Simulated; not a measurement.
# LiF: response at fixed volumes, part 2 of 2

This session takes LiF and sets out to find the volume at zero pressure and compute its response at set volumes.

DFT r2SCAN+D3(BJ), scalar-relativistic, plane waves, PAW. The steps go on from the part before. This is a trial structure built by rule; it need not be a known or stable form of this composition.

### 10 Changed: xc pbesol, mixing.algorithm broyden, mixing.beta 0.2, mixing.ndim 16, ecutwfc left out

File input.yaml:

```yaml
crystal:
  lattice:
    - [2.455, 0.0, 0.0]
    - [0.0, 2.455, 0.0]
    - [0.0, 0.0, 2.455]
  atoms:
    - { symbol: Li, position: [0.0, 0.0, 0.0] }
    - { symbol: F, position: [0.5, 0.5, 0.5] }
kpoints:
  mp_grid: { grid: [10, 10, 10] }
hamiltonian:
  xc: pbesol
  dispersion: d3bj
scf:
  occupations: { method: gaussian, width: 0.02 }
  mixing: { algorithm: broyden, beta: 0.2, ndim: 16 }
output:
  forces: true
  eigenvalues: true
  stress: true
```

On the command line:

```sh
dft run input.yaml --threads 1 --pin off --max-ram 2560MiB --backend cpu --events-out ev --progress --plain --runs-dir out
```

What it wrote (excerpt; [...] marks lines left out):

```text
Warning: RAYON_NUM_THREADS=1 ignored (pool sized by the plan → 1); use --threads N
[...]
Pseudopotentials: kind: paw
Pseudopotential: Li, paw, valence charge 3, recommended cutoff 420 eV (normal), Li.paw
Pseudopotential: F, paw, valence charge 7, recommended cutoff 420 eV (normal), F.paw
Functional definition: PBEsol
[...]
Crystal: 2 atoms, lattice volume = 14.796 Å³
Basis set: ecut = 420 eV, 257 PW (Γ), exchange–correlation on 36×36×36 points (8 copies of the dense FFT grid, shifted against one another)
Bands: 9, of which v1, the nominal top of the filled ones, is band 5 counted from 1 (4 counted from 0)
Symmetry: 48 space group operations
Space group: Pm-3m (ITA 221), of the structure as read, at distance tolerance 2.5e-5 Å
k-points: 56 of 1000
[...]
SCF iter   1: F=—  HF=-1006.288235 eV  |F-HF|=—  |Δ(HF+E_count)|=         —  Δρ=1.52e-2  dr2=2.16e-2  ethr=1.77e-3  ⟨swp⟩=5.7  Hψ=3121  notcnv=0
[...]
SCF iter   8: F=-1006.279710 eV  HF=-1006.279710 eV  |F-HF|=7.48e-9  |Δ(HF+E_count)|=   1.09e-7  Δρ=9.42e-6  dr2=8.56e-9  ethr=1.00e-9  ⟨swp⟩=2.1  Hψ=1691  notcnv=0
[...]
SCF converged after 8 iterations
Stability not checked: this state was not tested for a lower state beside it, because the mixer in use, unlike msr1, does not test its closes by its own steps (another_mixer; see scf.mixing.algorithm and scf.lower_state_search)
Free energy (F): -1006.279710 eV
[...]
E sigma→0 (E₀):  -1006.279710 eV
Fermi energy:    7.388613 eV
[...]
--- Forces (eV/Å), atoms counted from 1 ---
  atom   1  Li    -0.00000000    -0.00000000    -0.00000000
  atom   2  F      0.00000000     0.00000000     0.00000000
[...]
--- Stress (GPa, compression-positive) ---
        3.639588       0.000000       0.000000
       -0.000000       3.639588       0.000000
        0.000000       0.000000       3.639588
  P = ⅓ Tr σ = 3.6396 GPa (36.396 kbar)
--- Band table (eV; the first three rows and the last of 56) ---
  k-point 0: bands = ["-38.8746", "-18.1036", "2.3406", "2.3406", "2.3406", "11.6233", "22.4778", "22.4778", "25.4734"]
[...]
```

Run time: 4.8 s. Hardware: 1 thread of Intel Xeon at 2.50GHz (Skylake/Cascade Lake), shared host; peak memory 0.27 GiB.

```tsv
run	ending	energy change	pressure (GPa)	gap (eV)	force (eV/Å)	cycles	time
step 9	converged	-	4.7	9.62	0.00	6	5.6 s
variant	converged	not comparable	3.6	8.47	0.00	8	4.8 s
```

After a change of functional the difference of the totals has no physical meaning; the pressure goes from 4.7 to 3.6 GPa and the gap on the mesh goes from 9.62 to 8.47 eV. The cutoff changed too.

### 11 Phonons at Γ at 0.950 V0

File input.yaml:

```yaml
crystal:
  lattice:
    - [2.455, 0.0, 0.0]
    - [0.0, 2.455, 0.0]
    - [0.0, 0.0, 2.455]
  atoms:
    - { symbol: Li, position: [0.0, 0.0, 0.0] }
    - { symbol: F, position: [0.5, 0.5, 0.5] }
basis:
  ecutwfc: 500
kpoints:
  mp_grid: { grid: [10, 10, 10] }
hamiltonian:
  xc: r2scan
  dispersion: d3bj
scf:
  occupations: { method: fixed }
output:
  eigenvalues: true
phonons:
  method: dfpt
  dielectric: true
  rigid_motions: translations
  eigenvectors: true
```

On the command line:

```sh
dft run input.yaml --threads 1 --pin off --max-ram 2560MiB --backend cpu --events-out ev --progress --plain --runs-dir out
```

What it wrote:

```text
Warning: the engine holds no damping parameters fitted to this dispersion correction and functional, so the run takes those fitted to r2scan beside the three-body term, which d3bj leaves out (hamiltonian.dispersion, under Limitations)
Warning: RAYON_NUM_THREADS=1 ignored (pool sized by the plan → 1); use --threads N
Engine: dft, x86_64-unknown-linux-gnu
[... 4 set-up lines as earlier in the session ...]
  parameter k0 = 0.174
  parameter k1 = 0.065
  parameter a1 = 4.9479
  exchange = r2scan_x(k0 = k0, k1 = k1, a1 = a1)
  correlation = r2scan_c
Crystal: 2 atoms, lattice volume = 14.796 Å³
Basis set: ecut = 500 eV, 389 PW (Γ), exchange–correlation on 180×180×180 points (1000 copies of the dense FFT grid, shifted against one another)
Bands: 9, of which v1, the nominal top of the filled ones, is band 5 counted from 1 (4 counted from 0)
[... 1 set-up line as earlier in the session ...]
k-points: 126 of 1000 (irreducible under 8 space group operations, time reversal used)
Non-local potential: Li, projectors of the file, l = 0: 3, l = 1: 2, l = 2: 1
Non-local potential: F, projectors of the file, l = 0: 2, l = 1: 2, l = 2: 1
PAW form: soft (Blöchl's): semilocal exchange-correlation on the pseudo side does not see the compensation charge
PAW frozen core: F, regenerated for the run's functional (the file was generated under x = pbe(κ = 0.804, μ = 0.2195149727645171), c = pbe(β = 0.06672455060314922))
PAW one-centre angular grid: Li, 302 points (default); XC on 327 of its mesh's 2665 points in the sphere
PAW one-centre angular grid: F, 302 points (default); XC on 160 Gauss nodes
Initial density: superposition of atomic densities (neutral atoms: chi_scale 0, normalization atom), corrected by the library's trained network
Initial wavefunctions: pseudopotential atomic-orbital guess
Functional: x = r2scan, c = r2scan; τ floored in thin density (d = 2e-4 eV/Å³)
SCF iter   1: F=—  HF=-1017.824566 eV  |F-HF|=—  |Δ(HF+E_count)|=         —  Δρ=8.17e-3  dr2=8.42e-3  dr2_τ=3.72e-2  ethr=1.77e-3  ⟨swp⟩=4.0  Hψ=6644  notcnv=0  defer=152
preconditioner: auto → none  [insulator: Δε(μ)=9.749 eV  Ē_g=24.958 eV  n_scr=0 (ndim 8)  ℏωp=27.3 eV  f_vac=0.000  ε∞_Penn≈2.2]
SCF iter   2: F=—  HF=-1017.875127 eV  |F-HF|=—  |Δ(HF+E_count)|=   5.06e-2  Δρ=4.20e-3  dr2=6.23e-4  dr2_τ=2.57e-4  ethr=8.42e-5  ⟨swp⟩=2.6  Hψ=3072  notcnv=0  defer=199
SCF iter   3: F=—  HF=-1017.875131 eV  |F-HF|=—  |Δ(HF+E_count)|=   4.08e-6  Δρ=1.47e-3  dr2=1.47e-4  dr2_τ=2.68e-5  ethr=6.23e-6  ⟨swp⟩=2.8  Hψ=1880  notcnv=0  defer=237
SCF iter   4: F=—  HF=-1017.875110 eV  |F-HF|=—  |Δ(HF+E_count)|=   2.10e-5  Δρ=1.40e-4  dr2=2.20e-6  dr2_τ=1.21e-7  ethr=1.47e-6  ⟨swp⟩=2.0  Hψ=1403  notcnv=0  defer=237
SCF iter   5: F=—  HF=-1017.875111 eV  |F-HF|=—  |Δ(HF+E_count)|=   7.67e-7  Δρ=1.96e-5  dr2=2.74e-8  dr2_τ=3.64e-9  ethr=2.20e-8  ⟨swp⟩=2.3  Hψ=1639  notcnv=0
SCF iter   6: F=—  HF=-1017.875110 eV  |F-HF|=—  |Δ(HF+E_count)|=   6.71e-7  Δρ=6.56e-6  dr2=3.73e-9  dr2_τ=2.19e-10  ethr=2.74e-10  ⟨swp⟩=2.0  Hψ=1636  notcnv=0
SCF iter   7: F=—  HF=-1017.875110 eV  |F-HF|=—  |Δ(HF+E_count)|=  4.93e-10  Δρ=1.20e-6  dr2=1.29e-10  dr2_τ=9.11e-12  ethr=3.73e-11  ⟨swp⟩=2.3  Hψ=1551  notcnv=0
SCF iter   8: F=-1017.875110 eV  HF=-1017.875110 eV  |F-HF|=4.55e-13  |Δ(HF+E_count)|=  2.63e-11  Δρ=1.09e-7  dr2=1.28e-12  dr2_τ=6.15e-14  ethr=1.00e-12  ⟨swp⟩=5.6  Hψ=4917  notcnv=0
SCF 1 converged in 8 iterations: F = -1017.875110 eV  dr2 = 1.28e-12
DFPT response loops at Γ: preconditioner auto → none (the input reference at scf.mixing.eps_inf says where Resta's filter doesn't serve); β = 0.50; Broyden in place of MSR1
SCF converged after 8 iterations
Free energy (F): -1017.875110 eV
Harris-Foulkes:  -1017.875110 eV  (|F-HF|=4.55e-13)
Internal energy: -1017.875110 eV  (E = F + TS)
E sigma→0 (E₀):  -1017.875110 eV
Fermi energy:    2.669249 eV
--- Per-component energies (eV) ---
  E_band       = -116.697916
  E_kinetic    = 233.259153
  E_local      = -605.440461  (includes V_loc(G=0)·N_el)
  E_nonlocal   = 39.682926
  E_hartree    = 212.749643
  E_xc         = -91.396968
  E_vxc        = -133.572915  (∫ρ·V_xc dr)
  E_paw        = -225.116485  (= ΣΔE_a)
  E_vpaw       = -85.691342  (= ΣTr[D̂ρ^β])
  E_aug_tail   = 0.000880  (compensation charges beyond the density's cutoff)
  E_vtau       = 9.564585  (kinetic-family band-sum trace: ∫τ·v_τ [+ j·A + Jᵃ·Aᵃ] dr)
  E_ewald      = -581.395407
  E_disp       = -0.187001  (pairwise vdW)
  E_core_change = -0.031392  (= ΣΔE_core)
  E_smearing   = -0.000000  (= −TS)
  E_closure    = 0.000000  (closes the sum)
  Σ components = -1017.875110   (vs F -1017.875110, Δ=0.00e0)
--- Band table (eV; the first three rows and the last of 126) ---
  k-point 0: bands = ["-41.1523", "-19.8396", "1.8497", "1.8497", "1.8497", "12.2858", "23.5038", "23.5038", "26.6298"]
  k-point 1: bands = ["-41.1455", "-19.7892", "1.4455", "1.8934", "1.8934", "12.5262", "22.2819", "23.7567", "26.5518"]
  k-point 2: bands = ["-41.1277", "-19.6539", "0.4830", "2.0096", "2.0096", "13.0184", "20.8042", "24.5151", "26.3246"]
  k-point 125: bands = ["-40.9747", "-18.0152", "-0.0572", "-0.0572", "-0.0572", "15.2105", "15.2105", "15.2105", "30.3576"]
--- Phonons (Γ-DFPT): 2 representative perturbations + reference, on 126 of 1000 k-points (Σ response iterations 10) ---
  k mesh reduced under 8 symmetry operations, with k and −k counted as one. Each operation leaves every solved perturbation unchanged. A smaller set is not considered because the functional reads the kinetic-energy density
  ASR residual: 9.837e-5 → 0.000e0 eV/Å²; symmetrization residual: 4.706e-7 eV/Å²
  pairwise dispersion correction: d3bj (s6 = 1.0, s8 = 0.78981345, a1 = 0.49484001, a2_bohr = 5.73083694), with the weights of each atom's references fixed at the reference crystal's, and the forces and stress that the weights' published response gives there kept as a pressure on the atom's counted neighbours (hamiltonian.dispersion)
  ASR residual per site (eV/Å²): 9.84e-5 1.56e-5
  Γ frequencies (cm⁻¹): 0.00 0.00 0.00 112.67 112.67 112.67
  ε∞ (high-frequency dielectric tensor):
        2.081670     0.000000    -0.000000
       -0.000000     2.081670     0.000000
        0.000000     0.000000     2.081670
  ε⁰ (static dielectric tensor: ions relaxed, cell fixed):
       63.231934    -0.000000     0.000000
       -0.000000    63.231934    -0.000000
        0.000000    -0.000000    63.231934
  ε⁰ − ε∞ (ionic part):
       61.150263    -0.000000     0.000000
       -0.000000    61.150263    -0.000000
        0.000000    -0.000000    61.150263
  softest optical mode at Γ: 112.67 cm⁻¹; the repairs (sum rule, projections) moved no ω² at Γ by more than (1.99 cm⁻¹)²
  Born effective charges Z* (e; rows j = field, columns β = displacement):
    site 0:
         1.08932    0.00000    0.00000
        -0.00000    1.08932    0.00000
         0.00000    0.00000    1.08932
    site 1:
        -1.08932   -0.00000   -0.00000
         0.00000   -1.08932    0.00000
        -0.00000    0.00000   -1.08932
  Z* charge neutrality: 4.017e-6 e pre-enforcement
  k-mesh period / interband length: 24.6 Å / 0.81 Å = 30.44 at k = (0.0000, 0.0000, -0.5000), direct gap 11.240 eV — 14 or more, which is no proof of convergence
  optical modes at Γ without the LO–TO term, one row a degenerate level:
      ω (cm⁻¹)  modes    IR ((D/Å)²/amu)
        112.67      3            16.1571
  optical modes at Γ + LO–TO along q̂ = [1.0000, 0.0000, 0.0000]:
      ω (cm⁻¹)  modes    IR ((D/Å)²/amu)
        112.67      2            10.7714
        620.99      1             5.3857
  optical modes at Γ + LO–TO along q̂ = [0.0000, 1.0000, 0.0000]:
      ω (cm⁻¹)  modes    IR ((D/Å)²/amu)
        112.67      2            10.7714
        620.99      1             5.3857
  optical modes at Γ + LO–TO along q̂ = [0.0000, 0.0000, 1.0000]:
      ω (cm⁻¹)  modes    IR ((D/Å)²/amu)
        112.67      2            10.7714
        620.99      1             5.3857
```

Run time: 70 s. Hardware: 1 thread of Intel Xeon at 2.50GHz (Skylake/Cascade Lake), shared host; peak memory 1.5 GiB.

Optical levels at the zone centre, without the three acoustic modes and without the macroscopic field of LO modes (i: imaginary):

```tsv
cm⁻¹	meV	modes	IR intensity ((D/Å)²/amu)
113	14.0	3	16.16
```

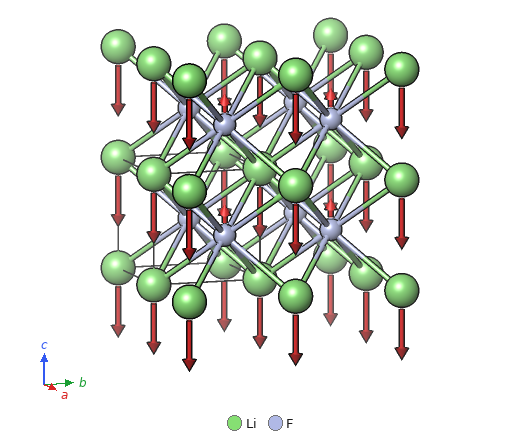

Displacements in the lowest optical mode (113 cm⁻¹), as red arrows in proportion to each atom's move. It is one member of a degenerate level, so its direction within the level is arbitrary.

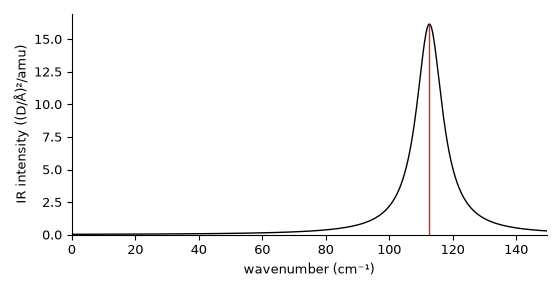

Infrared lines of the transverse modes: the levels as red sticks, and their sum with Lorentzian lines 10 cm⁻¹ wide (a width chosen for the drawing).

Diagonal Born charges in e, distinct sites:

```tsv
atom	Z*xx	Z*yy	Z*zz	mean
Li1	1.09	1.09	1.09	1.09
F2	-1.09	-1.09	-1.09	-1.09
```

Each polar mode adds Δε = (4.92064×10⁷/V)·S/ν² along x (S its oscillator strength in e²/amu, ν in cm⁻¹, V = 14.80 Å³):

```tsv
ν (cm⁻¹)	S_xx	Δε
112.7	0.2334	61.15
```

The sum is 61.15; with ε∞,xx = 2.08 that makes 63.24, and the run's static tensor has 63.23.

For a wave vector along x the longitudinal modes lie at 621 cm⁻¹. The Lyddane–Sachs–Teller product Π(ν_LO/ν_TO)² = 30.38 matches ε0/ε∞ = 30.38.

### 12 Elastic constants at 0.950 V0

Changes to input.yaml since step 11:

```diff
@@ -18,7 +18,7 @@
 output:
+  forces: true
+  stress: true
   eigenvalues: true
-phonons:
-  method: dfpt
-  dielectric: true
-  rigid_motions: translations
-  eigenvectors: true
+elastic:
+  mode: relaxed_ion
+  stencil: two_point
```

On the command line:

```sh
dft run input.yaml --threads 1 --pin off --max-ram 2560MiB --backend cpu --events-out ev --progress --plain --runs-dir out
```

What it wrote (excerpt; [...] marks lines left out):

```text
Warning: the engine holds no damping parameters fitted to this dispersion correction and functional, so the run takes those fitted to r2scan beside the three-body term, which d3bj leaves out (hamiltonian.dispersion, under Limitations)
Warning: RAYON_NUM_THREADS=1 ignored (pool sized by the plan → 1); use --threads N
[...]
[... 4 set-up lines as earlier in the session ...]
[...]
Crystal: 2 atoms, lattice volume = 14.796 Å³
Basis set: ecut = 500 eV, 389 PW (Γ), exchange–correlation on 72×72×72 points (64 copies of the dense FFT grid, shifted against one another)
Bands: 9, of which v1, the nominal top of the filled ones, is band 5 counted from 1 (4 counted from 0)
[... 2 set-up lines as earlier in the session ...]
k-points: 56 of 1000
[...]
  moduli (Voigt/Reuss/Hill, GPa): K = 101.17/101.17/101.17   G = 55.41/-54.87/0.27   E = 0.81   ν = 0.499
  mechanically stable: NO (min eigenvalue of sym C = -29.39 GPa)
  strain η (Voigt 11):  stress-route row diagonal C_11 = 344.66 GPa, energy-path curvature d²(F+E_count+ΔE)/dδ²/Ω₀ = 344.68 GPa
         δ    σ_11 (GPa)             F (eV)   n_scf  n_hpsi   n_pw
    -2.000e-3      -5.3655       -1017.8741723       7   21603    386   relax 0 steps, max|allowed force component| 1.58e-30 eV/Å
     2.000e-3      -3.9869       -1017.8759003       6   19680    389   relax 0 steps, max|allowed force component| 1.23e-32 eV/Å
  strain η (Voigt 23):  stress-route row diagonal C_44 = -29.39 GPa, energy-path curvature d²(F+E_count+ΔE)/dδ²/Ω₀ = -26.84 GPa
         δ    σ_23 (GPa)             F (eV)   n_scf  n_hpsi   n_pw
    -2.000e-3       0.0588       -1017.8751036       8   32906    389   relax 0 steps, max|allowed force component| 6.31e-30 eV/Å
     2.000e-3      -0.0588       -1017.8751036       4   24751    389   relax 0 steps, max|allowed force component| 1.56e-30 eV/Å
```

It took 38 s on 1 thread of Intel Xeon at 2.50GHz (Skylake/Cascade Lake), shared host; peak memory 0.36 GiB.

The cell stands under 4.7 GPa, so these are stress–strain coefficients at that pressure.

### 13 The volumes side by side

Pressures: 4.7, 0.0 GPa. Modes by rank, without the LO field; the k mesh follows the cell.

|  | 0.950 V0 | 1.000 V0 |
| --- | --- | --- |
| volume (Å³/atom) | 7.40 | 7.79 |
| gap on the mesh (eV) | 9.62 | 9.12 |
| ε∞, mean | 2.08 | 2.07 |
| ε0, mean | 63.2 | – |
| mode 1 (cm⁻¹) | 113 | 64i |
| C11 (GPa) | 345 | 302 |
| C12 (GPa) | -21 | -29 |
| C44 (GPa) | -29 | -31 |
| B, Voigt (GPa) | 101 | 81 |

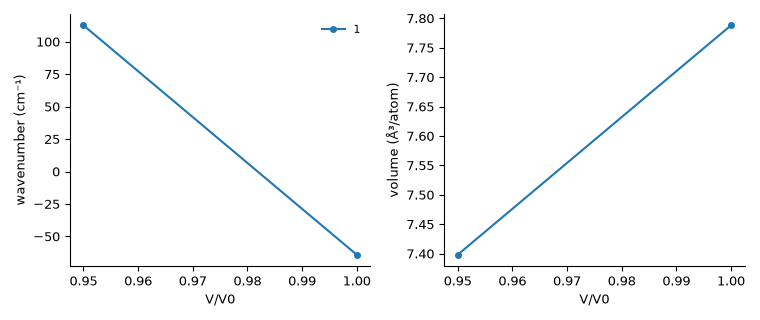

Optical modes at Γ by rank (imaginary ones below zero) and volume.

### 14 Results

The summary covers parts 1 to 2.

| quantity | value |
| --- | --- |
| reference volume V0, last point of the coarse search | 7.79 Å³/atom at 0.0 GPa |
| pressure, gap at 1.000 V0 | 0.0 GPa, 9.12 eV |
| optical modes at Γ (without the LO field) at 1.000 V0 | 64i cm⁻¹ |
| ε∞, principal values at 1.000 V0 | 2.07 |
| mean Born charges at 1.000 V0 | Li +1.09, F -1.09 e |
| C11, C12, C44 (relaxed-ion at 1.000 V0) | 302, -29, -31 GPa |
| pressure, gap at 0.950 V0 | 4.7 GPa, 9.62 eV |
| optical modes at Γ (without the LO field) at 0.950 V0 | 113 cm⁻¹ |
| ε∞, principal values at 0.950 V0 | 2.08 |
| ε0 with the ions free at 0.950 V0 | 63.2 |
| mean Born charges at 0.950 V0 | Li +1.09, F -1.09 e |
| LO modes for q along x at 0.950 V0 | 621 cm⁻¹ |
| C11, C12, C44 (relaxed-ion at 0.950 V0) | 345, -21, -29 GPa |
| step 6, run with xc_grid 4, occupations.method cold, occupations.width 0.05, chi_scale 0.0 (against step 5) | 0.0 meV/atom |
| step 10, run with xc pbesol, mixing.algorithm broyden, mixing.beta 0.2, mixing.ndim 16, ecutwfc left out (against step 9) | converged; the pressure goes from 4.7 to 3.6 GPa; the gap on the mesh goes from 9.62 to 8.47 eV |

In words: The structure is unstable at the zone centre at 1.000 V0: 3 of 3 optical modes are imaginary (lowest 64i cm⁻¹). ε∞ is 2.07; with unstable modes no static constant is defined. A negative eigenvalue (-30.7 GPa) of the relaxed-ion tensor at 1.000 V0 marks a strain that the crystal does not resist. As the same cell has imaginary modes at Γ, these constants belong to a saddle point held by symmetry, not to a minimum. All optical modes at Γ at 0.950 V0 are real, so no distortion that keeps the cell lowers the energy to second order; that says nothing of other wave vectors. The ions give 97 % of the static dielectric constant at 0.950 V0. A negative eigenvalue (-29.4 GPa) of the relaxed-ion tensor at 0.950 V0 marks a strain that the crystal does not resist. From the smallest to the largest volume the highest mode goes from 113 to 64i cm⁻¹ and the lowest from 113 to 64i cm⁻¹.

These are semilocal Kohn-Sham gaps, which aren't the measured quantity. Such gaps usually fall short of the measured ones.
